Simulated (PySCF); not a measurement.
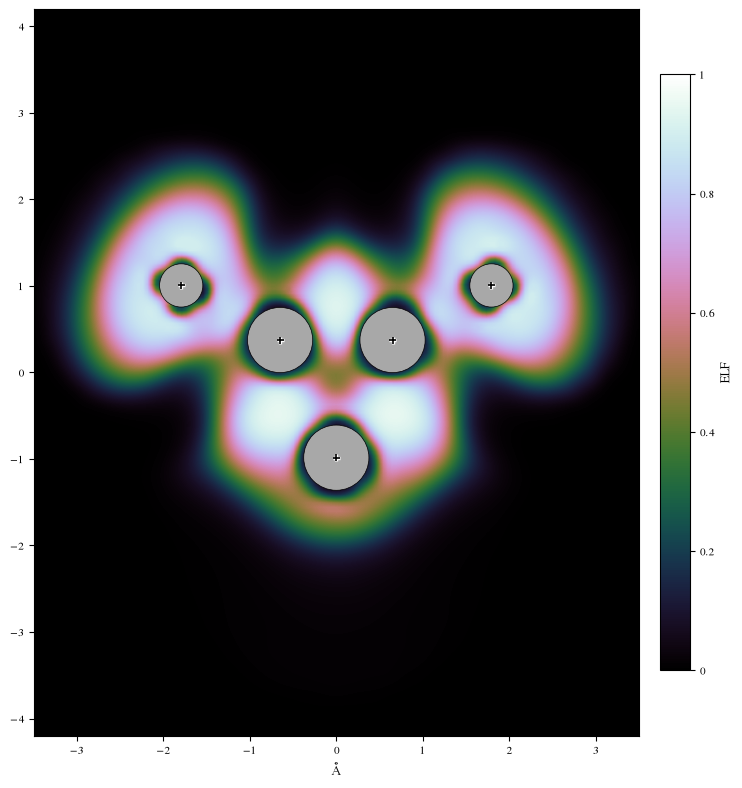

The ELF on a plane through atoms (crosses mark nuclei in the plane; grey discs cover the cores).

Computed with PySCF, PBE0/pcSseg-1, SCF density, gas phase, non-relativistic.

Candidates:
A. C₄H₈N₂Si (SMILES CN([SiH3])/C=C/C#N)
B. C₄F₃N (SMILES N#CC1(F)C(F)=C1F)
C. C₃H₉NOSi₂

**Which system is this?**

Candidate B: C₄F₃N on the plane of atoms C3, C5 and C7, which holds C and F. C–C (1.30 Å): the ELF peaks at about 0.80 between the atoms (a short, multiple covalent bond). C–F (1.31 Å): the ELF peaks at about 0.85 between the atoms, as expected for a polar covalent bond.

Cost: 3 timed runs behind this (PBE0/pcSseg-1 NMR shielding; inputs of 8 to 16 atoms) took 21 s to 1.7 min of wall time each, on one thread of Arm Neoverse N1 or Intel Xeon at 2.5 GHz. The hosts were shared, so the times are rough.
